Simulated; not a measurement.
**SiC3: single-point calculation**

The run: single-point calculation of SiC3 (4 atoms in the cell). Method and program: DFT PBE, scalar-relativistic, plane waves, PAW, spin-polarised.

The structure was built on a prototype by a generator; it need not be a known phase. It belongs to a series of runs on one base structure; here: TiAl3 (D0_22) type (I4/mmm, No. 139).

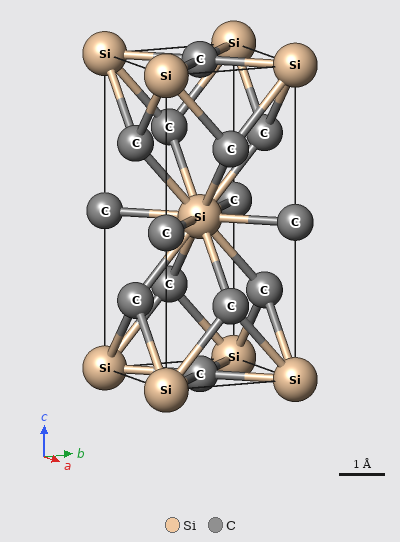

**Figure 1.** The structure as given in the input (ball-and-stick view of the cell 2 times as large as that of the calculation, set on its symmetry axes, seen slightly off an axis).

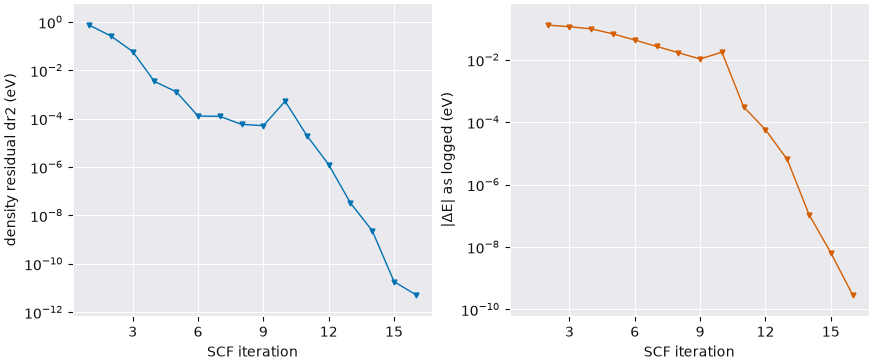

**Figure 2.** Convergence of the self-consistent field: density residual dr2 and size of the energy change against the SCF iteration. The residual comes down, with one marked jump up, by a factor of about 10, at step 10.

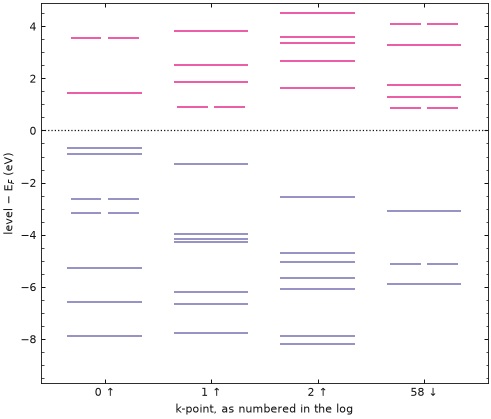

**Figure 3.** Kohn–Sham levels near the Fermi level (dotted) at the few k-points that the log prints; levels within 0.02 eV of each other stand side by side. The system is metallic on the full mesh.

The input that produced these results follows, with the program's output.

Input file
```yaml
crystal:
  lattice:
    - [-1.6167369468, 1.6167369468, 3.6114124006]
    - [1.6167369468, -1.6167369468, 3.6114124006]
    - [1.6167369468, 1.6167369468, -3.6114124006]
  atoms:
    - { symbol: Si, position: [0.0, 0.0, 0.0] }
    - { symbol: C, position: [0.5, 0.5, 0.0], spin: 1.0 }
    - { symbol: C, position: [0.25, 0.75, 0.5], spin: 1.0 }
    - { symbol: C, position: [0.75, 0.25, 0.5], spin: 1.0 }
basis:
  ecutwfc: 420
kpoints:
  mp_grid: { grid: [8, 8, 8] }
hamiltonian:
  xc: pbe
scf:
  occupations: { method: gaussian, width: 0.1 }
  lower_state_search: "off"
output:
  forces: true
  stress: true
  eigenvalues: true
  populations: true
magnetization:
  spin_polarized: true
```

Launch command:
```bash
dft run input.yaml --threads 1 --pin off --max-ram 2560MiB --backend cpu --events-out ev --progress --plain --runs-dir out
```

What the program printed
```
Engine: dft, x86_64-unknown-linux-gnu
Pseudopotentials: kind: paw
Pseudopotential: Si, paw, valence charge 4, recommended cutoff 420 eV (normal), Si.paw
Pseudopotential: C, paw, valence charge 4, recommended cutoff 420 eV (normal), C.paw
Functional definition: PBE
  parameter kappa = 0.804
  parameter beta = 0.06672455060314922
  exchange = pbe_x(kappa = kappa, mu = beta*pi^2/3)
  correlation = pbe_c(beta = beta)
Crystal: 4 atoms, lattice volume = 37.759 Å³
Basis set: ecut = 420 eV, 705 PW (Γ), exchange–correlation on 60×60×60 points (8 copies of the dense FFT grid, shifted against one another)
Bands: 14, of which v1, the nominal top of the filled ones, is band 8 counted from 1 (7 counted from 0)
Symmetry: 16 space group operations
Space group: I4/mmm (ITA 139), of the structure as read, at distance tolerance 3.4e-5 Å
Magnetic group: BNS 139.531 (UNI 1191), of the structure as read, at distance tolerance 3.4e-5 Å
k-points: 59 of 512
Non-local potential: Si, projectors of the file, l = 0: 2, l = 1: 2, l = 2: 2
Non-local potential: C, projectors of the file, l = 0: 2, l = 1: 2, l = 2: 1
PAW form: soft (Blöchl's): semilocal exchange-correlation on the pseudo side does not see the compensation charge
PAW one-centre angular grid: Si, 110 points (default); XC on 64 Gauss nodes
PAW one-centre angular grid: C, 110 points (default); XC on 64 Gauss nodes
Initial density: superposition of atomic densities (chi_scale 0.1, normalization cell, long waves kept (reshape's long-wave potential 0.00 eV rms))
Starting moments: Σ|m| = 3 μB on 3 of 4 sites
Initial wavefunctions: pseudopotential atomic-orbital guess
Functional: x = pbe(κ = 0.804, μ = 0.2195149727645171), c = pbe(β = 0.06672455060314922)
SCF iter   1: F=—  HF=-1375.400394 eV  |F-HF|=—  |Δ(HF+E_count)|=         —  Δρ=4.21e-2 (↑3.64e-2 ↓4.21e-2)  dr2=7.39e-1  dr2_m=3.91e-1  M=1.081 μB ∫|m|=1.094 μB  β_m=0.30  ethr=3.10e-3  ⟨swp⟩=5.2  Hψ=8981  notcnv=0
preconditioner: auto → Kerker (q_TF=auto, 2.365 Å⁻¹)  [metal: Δε(μ)=0.014 eV  Ē_g=9.650 eV  σ=0.100 eV  W_gap=0.08  n_scr=10 (ndim 8)  ℏωp=24.2 eV  f_vac=0.000  D(μ)=2.44/eV (n_scr^D=30)]
spin=Collinear: Kerker preconditioning applied to the charge; magnetization (m = ρ↑ − ρ↓) channel mixes plain (no charge-response kernel on spin).
SCF iter   2: F=—  HF=-1375.530698 eV  |F-HF|=—  |Δ(HF+E_count)|=   1.30e-1  Δρ=3.46e-2 (↑3.14e-2 ↓3.46e-2)  dr2=2.61e-1  dr2_m=3.14e-1  M=0.741 μB ∫|m|=0.780 μB  β_m=0.30  ethr=3.10e-3  ⟨swp⟩=1.1  Hψ=2607  notcnv=0  defer=10
SCF iter   3: F=—  HF=-1375.646102 eV  |F-HF|=—  |Δ(HF+E_count)|=   1.15e-1  Δρ=2.68e-2 (↑2.68e-2 ↓2.66e-2)  dr2=5.95e-2  dr2_m=2.30e-1  M=0.514 μB ∫|m|=0.567 μB  β_m=0.30  ethr=1.63e-3  ⟨swp⟩=2.3  Hψ=2161  notcnv=0  defer=65
SCF iter   4: F=—  HF=-1375.744296 eV  |F-HF|=—  |Δ(HF+E_count)|=   9.82e-2  Δρ=2.16e-2 (↑2.16e-2 ↓1.98e-2)  dr2=3.43e-3  dr2_m=1.47e-1  M=0.392 μB ∫|m|=0.447 μB  β_m=0.30  ethr=3.72e-4  ⟨swp⟩=2.5  Hψ=2543  notcnv=0  defer=98
SCF iter   5: F=—  HF=-1375.812210 eV  |F-HF|=—  |Δ(HF+E_count)|=   6.79e-2  Δρ=1.71e-2 (↑1.71e-2 ↓1.60e-2)  dr2=1.29e-3  dr2_m=9.45e-2  M=0.302 μB ∫|m|=0.355 μB  β_m=0.30  ethr=2.14e-5  ⟨swp⟩=1.9  Hψ=2455  notcnv=0  defer=98
SCF iter   6: F=—  HF=-1375.855079 eV  |F-HF|=—  |Δ(HF+E_count)|=   4.29e-2  Δρ=1.33e-2 (↑1.31e-2 ↓1.33e-2)  dr2=1.28e-4  dr2_m=6.02e-2  M=0.234 μB ∫|m|=0.282 μB  β_m=0.30  ethr=8.05e-6  ⟨swp⟩=2.1  Hψ=2509  notcnv=0  defer=98
SCF iter   7: F=—  HF=-1375.882117 eV  |F-HF|=—  |Δ(HF+E_count)|=   2.70e-2  Δρ=1.06e-2 (↑1.06e-2 ↓1.05e-2)  dr2=1.24e-4  dr2_m=3.85e-2  M=0.181 μB ∫|m|=0.225 μB  β_m=0.30  ethr=8.02e-7  ⟨swp⟩=2.3  Hψ=2653  notcnv=0  defer=98
SCF iter   8: F=—  HF=-1375.899059 eV  |F-HF|=—  |Δ(HF+E_count)|=   1.69e-2  Δρ=8.45e-3 (↑8.45e-3 ↓8.35e-3)  dr2=5.79e-5  dr2_m=2.44e-2  M=0.142 μB ∫|m|=0.180 μB  β_m=0.30  ethr=7.72e-7  ⟨swp⟩=2.0  Hψ=2565  notcnv=0  defer=99
Mixer restart at iter 8: flushing history
spin-set hold released at iteration 8 (site moments contracting): the magnetisation degrees of freedom join the quasi-Newton model from the next iteration; the mixer history was flushed
SCF iter   9: F=—  HF=-1375.909661 eV  |F-HF|=—  |Δ(HF+E_count)|=   1.06e-2  Δρ=6.75e-3 (↑6.75e-3 ↓6.68e-3)  dr2=5.12e-5  dr2_m=1.56e-2  M=0.110 μB ∫|m|=0.143 μB  β_m=0.55  ethr=3.62e-7  ⟨swp⟩=2.1  Hψ=2659  notcnv=0  defer=105
SCF iter  10: F=—  HF=-1375.927241 eV  |F-HF|=—  |Δ(HF+E_count)|=   1.76e-2  Δρ=1.18e-3 (↑1.14e-3 ↓1.18e-3)  dr2=5.23e-4  dr2_m=3.81e-4  M=0.015 μB ∫|m|=0.026 μB  β_m=0.56  ethr=3.20e-7  ⟨swp⟩=3.1  Hψ=3361  notcnv=0  defer=105
SCF iter  11: F=—  HF=-1375.927549 eV  |F-HF|=—  |Δ(HF+E_count)|=   3.08e-4  Δρ=3.14e-4 (↑2.75e-4 ↓3.14e-4)  dr2=1.97e-5  dr2_m=2.68e-5  M=-0.003 μB ∫|m|=0.005 μB  β_m=0.78  ethr=3.20e-7  ⟨swp⟩=2.0  Hψ=2659  notcnv=0  defer=103
SCF iter  12: F=—  HF=-1375.927606 eV  |F-HF|=—  |Δ(HF+E_count)|=   5.75e-5  Δρ=9.57e-5 (↑9.57e-5 ↓8.85e-5)  dr2=1.25e-6  dr2_m=2.80e-6  M=-0.000 μB ∫|m|=0.002 μB  β_m=0.89  ethr=1.23e-7  ⟨swp⟩=2.0  Hψ=2488  notcnv=0  defer=103
iter 13 did not close the SCF: its close was put off for a magnetic moment that had not settled (scf_convergence_deferred on its scf_iter line)
SCF iter  13: F=-1375.927612 eV  HF=-1375.927612 eV  |F-HF|=5.20e-8  |Δ(HF+E_count)|=   6.36e-6  Δρ=1.63e-5 (↑1.22e-5 ↓1.63e-5)  dr2=3.23e-8  dr2_m=6.48e-8  M=0.000 μB ∫|m|=0.000 μB  β_m=0.94  ethr=6.25e-10  ⟨swp⟩=6.9  Hψ=8163  notcnv=0
iter 14 did not close the SCF: its close was put off for a magnetic moment that had not settled (scf_convergence_deferred on its scf_iter line)
SCF iter  14: F=-1375.927613 eV  HF=-1375.927613 eV  |F-HF|=2.15e-9  |Δ(HF+E_count)|=   1.09e-7  Δρ=4.32e-6 (↑4.32e-6 ↓3.01e-6)  dr2=2.30e-9  dr2_m=4.54e-9  M=0.000 μB ∫|m|=0.000 μB  β_m=0.97  ethr=2.02e-10  ⟨swp⟩=2.0  Hψ=5393  notcnv=0
iter 15 did not close the SCF: its close was put off for a magnetic moment that had not settled (scf_convergence_deferred on its scf_iter line)
SCF iter  15: F=-1375.927613 eV  HF=-1375.927613 eV  |F-HF|=1.57e-10  |Δ(HF+E_count)|=   6.49e-9  Δρ=7.42e-7 (↑6.56e-7 ↓7.42e-7)  dr2=1.82e-11  dr2_m=1.66e-10  M=-0.000 μB ∫|m|=0.000 μB  β_m=0.99  ethr=1.44e-11  ⟨swp⟩=1.1  Hψ=4634  notcnv=0
SCF iter  16: F=-1375.927613 eV  HF=-1375.927613 eV  |F-HF|=4.77e-12  |Δ(HF+E_count)|=  2.92e-10  Δρ=1.68e-7 (↑1.32e-7 ↓1.68e-7)  dr2=5.21e-12  dr2_m=6.98e-12  M=0.000 μB ∫|m|=0.000 μB  ethr=1.00e-12  ⟨swp⟩=1.0  Hψ=4616  notcnv=0
the search or the solves at the SCF's close seem to have found levels that the self-consistency loop had missed (the run counts 1). By its estimate they hold under 1e-12 electrons; where the run keeps them, the occupations were computed again with them
WARN: the starting moments were not kept: the SCF closed with an absolute magnetisation of 4.7e-6 μB, where they sum to 3 μB in size (3 sites). That is at most 0.1 of that sum. Measured as dr2_m measures the in/out step, that magnetisation stands 5.2e-12 eV from none, at or under the dr2_threshold of 1.0e-7 eV: it is no larger than a step whose dr2_m would equal this threshold. The system may hold no moment; this SCF shows only that its start led to no more than that. To try another start: raise the starting moments (crystal.atoms[].spin, magnetization.per_species, magnetization.initial_magnetization, or on a non-collinear deck that types none of these the spinor_matrix: blocks that start its atoms; where the total moment is fixed, keep their sum and leave initial_magnetization as it is; typed ones take the place of any that the run laid by itself, positive ones on a crystal's lanthanoids without a Hubbard term where scf.initial_density.shell_occupations: [] is typed) or, if the notice of its spin-set hold's release reads "site moments contracting" or "site moments show no strong build", lengthen the hold (scf.mixing.spin_hold: { on: { confirm: 4 } }). Each may lead to a state that holds a moment. A second SCF, from the converged charge density, with the starting moments and any scf.initial_density.shell_occupations laid on it anew, would have followed, and was not run: the deck does not ask for one (magnetization.retry_lost_moments is false, the default). To let it run, set magnetization.retry_lost_moments: true and run the deck again, where that key's refused combinations let it; where memory then withholds it, that run's warning says so.
SCF 1 converged in 16 iterations: F = -1375.927613 eV  dr2 = 5.21e-12
  greatest PAW one-centre occupation: 0.751 electrons in one spin orbital (limit 2), on the C atom at site 3 (counted from 0), in its partial waves of l = 0
SCF converged after 16 iterations
Magnetization: 0.0000 μB (8.0000 up, 8.0000 down)
Absolute magnetization: 0.0000 μB (∫|ρ↑−ρ↓|, with the PAW one-centre terms)
Spin contamination: 0.0000 ħ² per cell (⟨S²⟩ above its minimum at these occupations)
Per-site moments (μB) at R_I (Å): [(2.2504938399603518e-7, 0.9431446682436194), (1.7658218696836038e-6, 0.9431446682436194), (-9.500372270411587e-7, 0.9431446682436192), (-9.500372270239559e-7, 0.9431446682436192)]
Free energy (F): -1375.927613 eV
Harris-Foulkes:  -1375.927613 eV  (|F-HF|=4.77e-12)
Internal energy: -1375.921297 eV  (E = F + TS)
E sigma→0 (E₀):  -1375.924455 eV
Entropy (-TS):   -0.006316 eV (-1.579 meV/atom)
Fermi energy:    9.683760 eV
--- Per-component energies (eV) ---
  E_band       = 52.003843
  E_kinetic    = 272.082955
  E_local      = -163.342630  (includes V_loc(G=0)·N_el)
  E_nonlocal   = 108.406265
  E_hartree    = 32.966051
  E_xc         = -192.605219
  E_vxc        = -216.562624  (∫ρ·V_xc dr)
  E_paw        = -803.905429  (= ΣΔE_a)
  E_vpaw       = -14.512220  (= ΣTr[D̂ρ^β])
  E_aug_tail   = 0.000013  (compensation charges beyond the density's cutoff)
  E_ewald      = -629.523302
  E_smearing   = -0.006316  (= −TS)
  E_closure    = 0.000000  (closes the sum)
  Σ components = -1375.927613   (vs F -1375.927613, Δ=0.00e0)
--- Forces (eV/Å), atoms counted from 1 ---
  atom   1  Si     0.00000000     0.00000000    -0.00000000
  atom   2  C      0.00000000     0.00000000    -0.00000000
  atom   3  C      0.00000000     0.00000000     0.00000000
  atom   4  C     -0.00000000     0.00000000     0.00000000
  max |Σ_I F_I| component: 3.47e-18 eV/Å
--- Stress (GPa, compression-positive) ---
      -22.974070       0.000000      -0.000000
        0.000000     -22.974070      -0.000000
        0.000000       0.000000      -9.742432
  P = ⅓ Tr σ = -18.5635 GPa (-185.635 kbar)
--- Band table (eV; the first three rows and the last of 118) ---
  k-point 0 ↑: bands = ["-6.9274", "1.7829", "3.1140", "4.4129", "6.5321", "6.5321", "7.0663", "7.0663", "8.7688", "8.9959", "11.1049", "13.2435", "13.2435", "17.8223"]
  k-point 1 ↑: bands = ["-6.5416", "1.8950", "3.0277", "3.4932", "5.3883", "5.5273", "5.7187", "8.4116", "10.5715", "10.5816", "11.5266", "12.1780", "13.5045", "17.3819"]
  k-point 2 ↑: bands = ["-5.3948", "1.4947", "1.7973", "3.6128", "4.0071", "4.6274", "4.9918", "7.1280", "11.3080", "12.3654", "13.0484", "13.2767", "14.1824", "15.5302"]
  k-point 58 ↓: bands = ["-4.5592", "-4.3753", "3.7772", "4.5588", "4.5588", "6.5952", "10.5568", "10.5568", "10.9774", "11.4241", "12.9771", "13.7636", "13.7636", "16.4832"]
--- Löwdin populations: 4 sites ---
  site symbol       q [e]    m [muB]
     0     Si      3.0376     0.0000
     1      C      4.3175     0.0000
     2      C      4.2392    -0.0000
     3      C      4.2392    -0.0000
  spilling = 0.010406 (of n_electrons = 16.000000)
```

File populations.tsv
```
# site	symbol	l	j	q_up	q_dn
# orbitals = lowdin
# n_electrons = 16.000000
# spilling = 0.010406
0	Si	0_3S	-	0.590697	0.590697
0	Si	1_3P	-	0.928089	0.928088
1	C	0_2S	-	0.814404	0.814404
1	C	1_2P	-	1.344353	1.344351
2	C	0_2S	-	0.853233	0.853233
2	C	1_2P	-	1.266371	1.266372
3	C	0_2S	-	0.853233	0.853233
3	C	1_2P	-	1.266371	1.266372
```

Key numbers

```csv
quantity,value
outcome,converged
space group (tolerance 0.01 Å),I4/mmm (139)
electrons treated,16
free energy,−1375.9276 eV
Fermi energy,9.684 eV
gap on the k-point mesh,none (metallic)
net moment of the cell,0.00 μB
integrated absolute moment,0.00 μB
pressure,−18.56 GPa
largest force (length of the vector),under 0.001 eV/Å
hardware,"1 thread of Intel Xeon (Sapphire Rapids), 192 GiB of memory available, shared host"
wall time,8.7 s
peak memory,0.38 GiB
```

The program warns: some starting moments were not kept.
